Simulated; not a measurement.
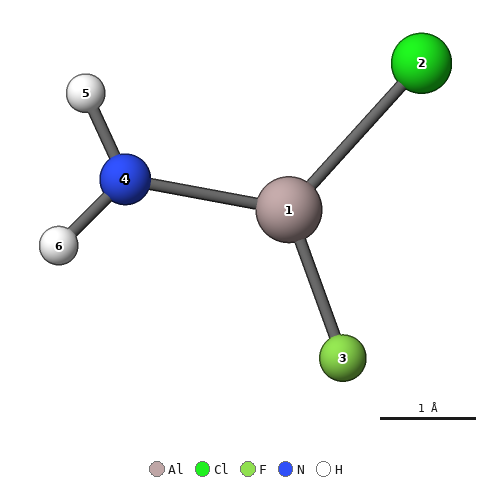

Fig. 1: The input geometry (ball-and-stick view, seen on its broad side; atoms are numbered from 1 in the order of the input). Sticks mark near contacts.

## Molecular dynamics of AlNH₂ClF (part 1 of 2)

System: AlNH₂ClF.
Method: RHF/cc-pVDZ.

One setting was made poor on purpose. It belongs to a series of runs on one base structure; here: dynamics from the start. Figures and captions count atoms from 1; the log counts them from 0 in places.

The input:
```yaml
crystal:
  periodic: [false, false, false]
  atoms:
    - { symbol: Al, position_ang: [-0.072611, 0.023634, -0.00389] }
    - { symbol: Cl, position_ang: [-0.002455, -0.378329, 2.064343] }
    - { symbol: F, position_ang: [1.35649, 0.376713, -0.790262] }
    - { symbol: "N", position_ang: [-1.580874, -0.002413, -0.90458] }
    - { symbol: H, position_ang: [-2.477609, -0.201204, -0.504291] }
    - { symbol: H, position_ang: [-1.66554, 0.181599, -1.886321] }
basis:
  gaussian: { orbitals: cc-pVDZ }
hamiltonian:
  xc: hf
md:
  timestep: 2.5
  n_steps: 40
  ensemble: nvt_langevin
  temperature: 1500.0
  initial_velocities: maxwell_boltzmann
  seed: 961600
  friction: 0.001
```

Run on 1 thread of Arm Neoverse V2, 24 GiB of memory available, shared host.

Launched with:
```bash
dft run input.yaml --threads 1 --pin off --max-ram 2048MiB --backend cpu --events-out ev --progress --plain --runs-dir out
```

Output:
```
Engine: dft, aarch64-unknown-linux-gnu
Functional definition: HF
  exchange = exact_x
  correlation = 0
801 factors; integrals over basis functions are off by at most 3.6e-4 eV
mean field evaluation 1: about -23307.9266 eV, gradient 4.0e1 eV
mean field evaluation 2: about -23307.9831 eV, gradient 4.0e1 eV
mean field evaluation 4: about -23311.1216 eV, gradient 2.1e0 eV
mean field evaluation 8: about -23311.1546 eV, gradient 2.0e-1 eV
mean field -23311.15481632 eV, -856.6691386316 hartree, gradient 5.2e-5 eV, S^2 0.000000; 0 other end points of the search recorded, 0 dependent functions left out
the calculation of the forces begins
reference -23311.15481632 eV, -856.6691386316 hartree; 24, 24 occupied and 50, 50 virtual orbitals, 801 factors
md step     0: t =     0.00 fs  T =  1250.0 K  F+E_penalty+E_count = -23311.15481632 eV  E_kin = 0.969450 eV  (35 SCF iters)
these checks for a lower state are left out or cut short: starts, cluster_reference, orbital_swaps, neighbouring_geometries, increment
801 factors; integrals over basis functions are off by at most 7.1e-4 eV
mean field evaluation 16: about -23310.3775 eV, gradient 1.2e-3 eV
mean field -23310.37751269 eV, -856.6405732498 hartree, gradient 3.7e-6 eV, S^2 0.000000; 0 other end points of the search recorded, 0 dependent functions left out
[... from here on the field's lines of each further geometry are left out, up to the last ...]
md step     1: t =     2.50 fs  T =  1190.2 K  F+E_penalty+E_count = -23310.37751269 eV  E_kin = 0.923104 eV  (37 SCF iters)
md step     2: t =     5.00 fs  T =  1383.1 K  F+E_penalty+E_count = -23309.65396624 eV  E_kin = 1.072692 eV  (36 SCF iters)
md step     3: t =     7.50 fs  T =  1255.8 K  F+E_penalty+E_count = -23309.41577331 eV  E_kin = 0.973944 eV  (38 SCF iters)
md step     4: t =    10.00 fs  T =  1278.3 K  F+E_penalty+E_count = -23310.03448278 eV  E_kin = 0.991384 eV  (42 SCF iters)
md step     5: t =    12.50 fs  T =  1818.1 K  F+E_penalty+E_count = -23310.17218703 eV  E_kin = 1.410073 eV  (37 SCF iters)
md step     6: t =    15.00 fs  T =  5356.9 K  F+E_penalty+E_count = -23306.08047502 eV  E_kin = 4.154580 eV  (44 SCF iters)
md step     7: t =    17.50 fs  T = 19146.3 K  F+E_penalty+E_count = -23301.13876556 eV  E_kin = 14.849083 eV  (55 SCF iters)
md step     8: t =    20.00 fs  T = 17248.7 K  F+E_penalty+E_count = -23300.22383488 eV  E_kin = 13.377377 eV  (76 SCF iters)
md step     9: t =    22.50 fs  T = 95117.6 K  F+E_penalty+E_count = -23286.53349358 eV  E_kin = 73.769381 eV  (69 SCF iters)
md step    10: t =    25.00 fs  T = 404166.3 K  F+E_penalty+E_count = -23289.44724259 eV  E_kin = 313.455193 eV  (131 SCF iters)
md step    11: t =    27.50 fs  T = 399517.1 K  F+E_penalty+E_count = -23286.35118913 eV  E_kin = 309.849475 eV  (77 SCF iters)
md step    12: t =    30.00 fs  T = 403032.0 K  F+E_penalty+E_count = -23291.79299537 eV  E_kin = 312.575467 eV  (70 SCF iters)
md step    13: t =    32.50 fs  T = 402940.9 K  F+E_penalty+E_count = -23292.47652619 eV  E_kin = 312.504834 eV  (281 SCF iters)
md step    14: t =    35.00 fs  T = 399418.4 K  F+E_penalty+E_count = -23290.49588744 eV  E_kin = 309.772911 eV  (69 SCF iters)
md step    15: t =    37.50 fs  T = 394851.7 K  F+E_penalty+E_count = -23288.32384790 eV  E_kin = 306.231209 eV  (74 SCF iters)
md step    16: t =    40.00 fs  T = 391803.2 K  F+E_penalty+E_count = -23287.02121195 eV  E_kin = 303.866858 eV  (84 SCF iters)
md step    17: t =    42.50 fs  T = 389572.9 K  F+E_penalty+E_count = -23286.65277414 eV  E_kin = 302.137194 eV  (77 SCF iters)
md step    18: t =    45.00 fs  T = 387152.1 K  F+E_penalty+E_count = -23286.63409643 eV  E_kin = 300.259678 eV  (79 SCF iters)
md step    19: t =    47.50 fs  T = 384631.9 K  F+E_penalty+E_count = -23286.52374153 eV  E_kin = 298.305140 eV  (132 SCF iters)
md step    20: t =    50.00 fs  T = 381192.9 K  F+E_penalty+E_count = -23286.21998393 eV  E_kin = 295.637967 eV  (136 SCF iters)
md step    21: t =    52.50 fs  T = 378204.2 K  F+E_penalty+E_count = -23285.78303839 eV  E_kin = 293.320035 eV  (147 SCF iters)
md step    22: t =    55.00 fs  T = 375714.1 K  F+E_penalty+E_count = -23285.31192678 eV  E_kin = 291.388796 eV  (141 SCF iters)
md step    23: t =    57.50 fs  T = 373062.4 K  F+E_penalty+E_count = -23284.86848511 eV  E_kin = 289.332307 eV  (147 SCF iters)
md step    24: t =    60.00 fs  T = 370665.4 K  F+E_penalty+E_count = -23284.47994697 eV  E_kin = 287.473271 eV  (154 SCF iters)
md step    25: t =    62.50 fs  T = 367907.3 K  F+E_penalty+E_count = -23284.14803233 eV  E_kin = 285.334209 eV  (153 SCF iters)
md step    26: t =    65.00 fs  T = 365186.5 K  F+E_penalty+E_count = -23283.86222602 eV  E_kin = 283.224004 eV  (163 SCF iters)
md step    27: t =    67.50 fs  T = 363132.2 K  F+E_penalty+E_count = -23283.59989363 eV  E_kin = 281.630807 eV  (163 SCF iters)
md step    28: t =    70.00 fs  T = 360678.4 K  F+E_penalty+E_count = -23283.34930274 eV  E_kin = 279.727768 eV  (179 SCF iters)
md step    29: t =    72.50 fs  T = 358543.8 K  F+E_penalty+E_count = -23283.11626950 eV  E_kin = 278.072191 eV  (207 SCF iters)
md step    30: t =    75.00 fs  T = 356593.9 K  F+E_penalty+E_count = -23282.90967599 eV  E_kin = 276.559991 eV  (225 SCF iters)
md step    31: t =    77.50 fs  T = 354669.9 K  F+E_penalty+E_count = -23282.73382645 eV  E_kin = 275.067808 eV  (219 SCF iters)
md step    32: t =    80.00 fs  T = 353494.5 K  F+E_penalty+E_count = -23282.59527458 eV  E_kin = 274.156195 eV  (122 SCF iters)
md step    33: t =    82.50 fs  T = 351112.8 K  F+E_penalty+E_count = -23282.49867666 eV  E_kin = 272.309066 eV  (259 SCF iters)
md step    34: t =    85.00 fs  T = 349927.8 K  F+E_penalty+E_count = -23282.43430629 eV  E_kin = 271.390012 eV  (288 SCF iters)
md step    35: t =    87.50 fs  T = 348503.3 K  F+E_penalty+E_count = -23282.38584380 eV  E_kin = 270.285222 eV  (212 SCF iters)
md step    36: t =    90.00 fs  T = 345893.6 K  F+E_penalty+E_count = -23282.33474689 eV  E_kin = 268.261250 eV  (212 SCF iters)
md step    37: t =    92.50 fs  T = 345462.3 K  F+E_penalty+E_count = -23282.26767385 eV  E_kin = 267.926733 eV  (210 SCF iters)
md step    38: t =    95.00 fs  T = 343221.7 K  F+E_penalty+E_count = -23282.17787857 eV  E_kin = 266.189021 eV  (209 SCF iters)
md step    39: t =    97.50 fs  T = 341910.5 K  F+E_penalty+E_count = -23282.07479752 eV  E_kin = 265.172130 eV  (218 SCF iters)
the calculation of the forces begins
reference -23281.98715064 eV, -855.5972466884 hartree; 24, 24 occupied and 50, 50 virtual orbitals, 793 factors
793 factors; integrals over basis functions are off by at most 8.3e-4 eV
mean field evaluation 960: about -23204.3500 eV, gradient 6.5e1 eV
mean field evaluation 992: about -23281.9864 eV, gradient 3.7e-2 eV
mean field evaluation 1024: about -23276.2651 eV, gradient 1.5e1 eV
mean field evaluation 1056: about -23268.3492 eV, gradient 1.9e1 eV
mean field evaluation 1088: about -23280.2703 eV, gradient 9.8e0 eV
mean field evaluation 1120: about -23274.9741 eV, gradient 3.6e1 eV
mean field evaluation 1152: about -23267.4973 eV, gradient 4.4e1 eV
mean field evaluation 1184: about -23206.8337 eV, gradient 5.7e1 eV
mean field evaluation 1216: about -23281.5706 eV, gradient 8.7e0 eV
mean field -23281.98769755 eV, -855.5972667868 hartree, gradient 7.7e-10 eV, S^2 0.000000; 2 other end points of the search recorded, 0 dependent functions left out
the calculation of the forces begins
reference -23281.98769755 eV, -855.5972667868 hartree; 24, 24 occupied and 50, 50 virtual orbitals, 793 factors
the trajectory goes on in another electronic state from step 40 on, where its energy jumps by -0.628 meV, which the conserved energy leaves out
md step    40: t =   100.00 fs  T = 339752.6 K  F+E_penalty+E_count = -23281.98769755 eV  E_kin = 263.498508 eV  (914 SCF iters)
```

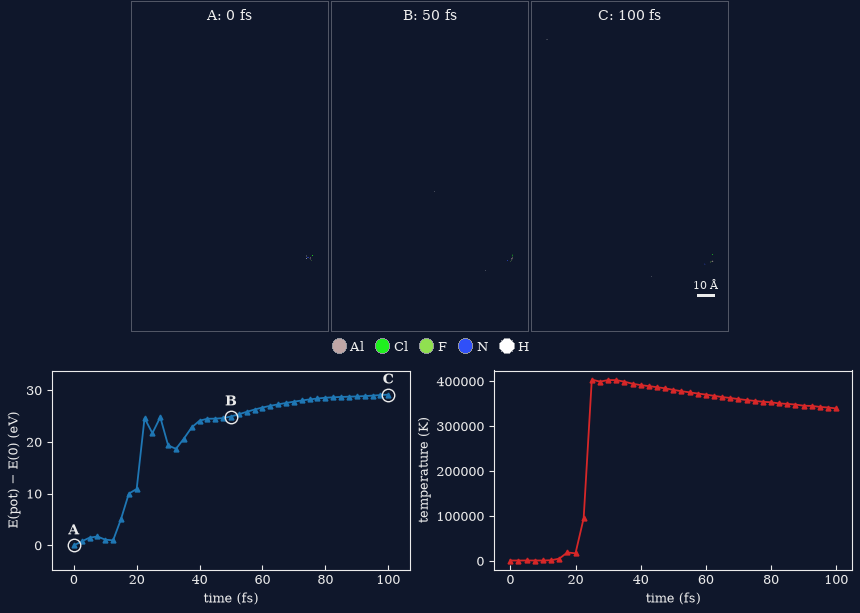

Fig. 2: Frames of the molecular dynamics (ball-and-stick, seen on its broad side) above the curves, on which the letters mark them. The trajectory kept here has 41 frames over 100 fs. The temperature starts at 1250 K, ranges from 1190 to 404166 K and averages 358325 K over the second half. The potential energy ends 29.167 eV above its first value. After an unweighted best fit of the last frame on the first, the root-mean-square displacement is 67.10 Å, and H5 has moved furthest (147.07 Å).

```
Total energy: -23281.98769755 eV, -855.5972667868 hartree
Atom 0 at     3.275194     0.135011     1.093276 Å, force     0.343342     0.985072     2.521353 eV/Å
Atom 1 at    -0.128005    -0.139476     3.429348 Å, force     0.354423    -0.013244    -0.276257 eV/Å
Atom 2 at     2.832045    -0.497341    -0.318876 Å, force    -0.689769    -1.044420    -2.321432 eV/Å
Atom 3 at     1.568801    -5.475205    -3.425233 Å, force    -0.008086     0.072533     0.076101 eV/Å
Atom 4 at  -156.197653    83.867540   -11.813567 Å, force     0.000193    -0.000127    -0.000027 eV/Å
Atom 5 at   -10.729428   -12.275652   -33.866936 Å, force    -0.000103     0.000186     0.000262 eV/Å
Dipole moment:    -3.251914     0.746146    -2.745130 e Å
```

Trajectory as extended XYZ (Å, eV, eV/Å), 41 frames, from step=0 to step=40:
```
6
Properties=species:S:1:pos:R:3:forces:R:3 step=0 time_fs=0.0 energy=-23311.15482 temperature=1250.0
Al   -0.0726    0.0236   -0.0039   -0.0140   0.0059  -0.0174
Cl   -0.0025   -0.3783    2.0643   -0.0030  -0.0016   0.0012
F     1.3565    0.3767   -0.7903    0.0040  -0.0010  -0.0042
N    -1.5809   -0.0024   -0.9046    0.0120  -0.0008   0.0165
H    -2.4776   -0.2012   -0.5043   -0.0087  -0.0025  -0.0036
H    -1.6655    0.1816   -1.8863    0.0097   0.0000   0.0075
6
Properties=species:S:1:pos:R:3:forces:R:3 step=1 time_fs=2.5 energy=-23310.37751 temperature=1190.2
Al   -0.0889    0.0311   -0.0090    0.8912   0.0028  -0.0540
Cl   -0.0007   -0.3693    2.0821   -0.0801   0.1125  -0.3813
F     1.3705    0.3457   -0.7954   -0.4586  -0.1070   0.2588
N    -1.5811   -0.0054   -0.9200    6.0731   0.9064  -7.7779
H    -2.3708   -0.0504   -0.5011   -7.0380  -0.4623   3.2774
H    -1.7128    0.1150   -2.0460    0.6123  -0.4525   4.6769
6
Properties=species:S:1:pos:R:3:forces:R:3 step=2 time_fs=5.0 energy=-23309.65397 temperature=1383.1
Al   -0.1040    0.0387   -0.0137    1.4501  -0.0860   0.2534
Cl    0.0006   -0.3615    2.1011   -0.1519   0.2243  -0.7631
F     1.3832    0.3133   -0.8019   -0.8393  -0.1549   0.5121
N    -1.5558   -0.0055   -0.9691   -5.3870   0.3043   4.9728
H    -2.6895    0.0690   -0.2987    5.4211  -0.4374  -3.4887
H    -1.7207    0.0232   -1.9276   -0.4930   0.1497  -1.4864
6
Properties=species:S:1:pos:R:3:forces:R:3 step=3 time_fs=7.5 energy=-23309.41577 temperature=1255.8
Al   -0.1155    0.0462   -0.0185    1.7983  -0.2164   0.2526
Cl    0.0013   -0.3543    2.1192   -0.2080   0.3225  -1.0942
F     1.3943    0.2786   -0.8078   -1.1556  -0.1565   0.6969
N    -1.5532   -0.0042   -0.9957   -4.7380   1.0683   7.7953
H    -2.6802    0.1592   -0.3119    5.3286  -0.8957  -3.4448
H    -1.7595   -0.0593   -1.9035   -1.0253  -0.1221  -4.2057
6
Properties=species:S:1:pos:R:3:forces:R:3 step=4 time_fs=10.0 energy=-23310.03448 temperature=1278.3
Al   -0.1223    0.0535   -0.0235    2.2524  -0.4433   0.0852
Cl    0.0009   -0.3466    2.1353   -0.2452   0.3994  -1.3374
F     1.4012    0.2417   -0.8113   -1.2990  -0.1280   0.7723
N    -1.5711    0.0028   -0.9899    2.3231  -1.5293  -7.2429
H    -2.3500    0.1982   -0.5365   -4.8623   0.9208   2.4279
H    -1.8627   -0.1498   -2.1326    1.8310   0.7805   5.2949
6
Properties=species:S:1:pos:R:3:forces:R:3 step=5 time_fs=12.5 energy=-23310.17219 temperature=1818.1
Al   -0.1242    0.0601   -0.0283    1.8485  -0.6714   0.0580
Cl   -0.0003   -0.3374    2.1499   -0.2646   0.4677  -1.5595
F     1.4034    0.2036   -0.8124   -1.2636  -0.0710   0.7648
N    -1.5784    0.0043   -1.0170    6.0793  -3.0584  -6.2717
H    -2.3089    0.2914   -0.6158   -7.8750   2.7550   4.1977
H    -1.8533   -0.2006   -2.0385    1.4754   0.5781   2.8107
6
Properties=species:S:1:pos:R:3:forces:R:3 step=6 time_fs=15.0 energy=-23306.08047 temperature=5356.9
Al   -0.1222    0.0657   -0.0333    0.9210  -0.7098   0.3206
Cl   -0.0023   -0.3265    2.1616   -0.2689   0.5227  -1.7456
F     1.4016    0.1654   -0.8113   -1.0697   0.0137   0.6889
N    -1.5582   -0.0072   -1.0711    2.3159  10.5760  29.3047
H    -2.7358    0.5471   -0.4449    5.2275  -2.6678  -2.9406
H    -1.7476   -0.2282   -1.7753   -7.1258  -7.7348 -25.6281
6
Properties=species:S:1:pos:R:3:forces:R:3 step=7 time_fs=17.5 energy=-23301.13877 temperature=19146.3
Al   -0.1180    0.0694   -0.0394    2.8878  -0.7653   1.7861
Cl   -0.0040   -0.3142    2.1697   -0.2247   0.5017  -1.7256
F     1.3976    0.1256   -0.8069   -0.7216   0.0383   0.5048
N    -1.5286    0.0268   -0.9981   -8.2958   1.5114  -1.7661
H    -2.8399    0.6432   -0.4522    5.2732  -2.6829  -2.3972
H    -2.0637   -0.7232   -3.0458    1.0811   1.3967   3.5980
6
Properties=species:S:1:pos:R:3:forces:R:3 step=8 time_fs=20.0 energy=-23300.22384 temperature=17248.7
Al   -0.1082    0.0704   -0.0419    3.4496  -0.4567   2.6231
Cl   -0.0052   -0.3012    2.1747   -0.2046   0.4011  -1.7158
F     1.3911    0.0851   -0.7995   -0.3144   0.0722   0.2048
N    -1.5349    0.0670   -0.9317   -8.3670   1.8209  -0.1911
H    -2.6150    0.5814   -0.6052    5.1055  -2.3433  -1.9076
H    -2.3113   -1.1307   -4.0998    0.3309   0.5058   0.9866
6
Properties=species:S:1:pos:R:3:forces:R:3 step=9 time_fs=22.5 energy=-23286.53349 temperature=95117.6
Al   -0.0919    0.0700   -0.0374    1.1724  -0.6873   2.2784
Cl   -0.0066   -0.2870    2.1773   -0.0983   0.3511  -1.6766
F     1.3826    0.0452   -0.7921    0.2264   0.0823  -0.1639
N    -1.5774    0.1158   -0.8666   93.6050 -50.3119   0.5663
H    -2.0826    0.3857   -0.8707  -95.0182  50.3984  -1.3856
H    -2.5367   -1.5018   -5.0963    0.1127   0.1673   0.3814
6
Properties=species:S:1:pos:R:3:forces:R:3 step=10 time_fs=25.0 energy=-23289.44724 temperature=404166.3
Al   -0.0739    0.0681   -0.0276   24.8340   1.5501  19.3861
Cl   -0.0082   -0.2719    2.1782   -0.3321   0.4887  -1.6943
F     1.3758    0.0062   -0.7851    0.8105   0.2848  -0.7376
N    -1.2177   -0.0520   -0.8002  -25.3126  -2.3237 -16.9546
H    -7.2321    3.2064   -1.2242    0.0559  -0.0633  -0.0605
H    -2.7552   -1.8637   -6.0746   -0.0558   0.0634   0.0609
6
Properties=species:S:1:pos:R:3:forces:R:3 step=11 time_fs=27.5 energy=-23286.35119 temperature=399517.1
Al   -0.0015    0.0697    0.0255   27.4875   7.9274  28.3986
Cl   -0.0109   -0.2561    2.1762    0.0318   0.5522  -0.7829
F     1.3718   -0.0307   -0.7809    2.1918   0.2324  -1.5257
N    -0.9661   -0.2314   -0.8084  -29.7112  -8.7119 -26.0901
H   -12.3683    6.0194   -1.5854    0.0267  -0.0234  -0.0155
H    -2.9818   -2.2182   -7.0482   -0.0266   0.0234   0.0156
6
Properties=species:S:1:pos:R:3:forces:R:3 step=12 time_fs=30.0 energy=-23291.79299 temperature=403032.0
Al    0.1317    0.0888    0.1432    4.1685   3.1130  10.3892
Cl   -0.0136   -0.2391    2.1720   -0.0090   0.4558   0.8532
F     1.3745   -0.0664   -0.7835    4.3543   0.2284  -2.5948
N    -0.8421   -0.4501   -0.9287   -8.5139  -3.7972  -8.6477
H   -17.4902    8.8251   -1.9449    0.0144  -0.0115  -0.0061
H    -3.2205   -2.5674   -8.0161   -0.0143   0.0115   0.0063
```

Timing: the run behind this (6 atoms in its input) needed 67 s of wall time on one thread of Arm Neoverse V2. The machine was shared with other jobs. The program was a development build.
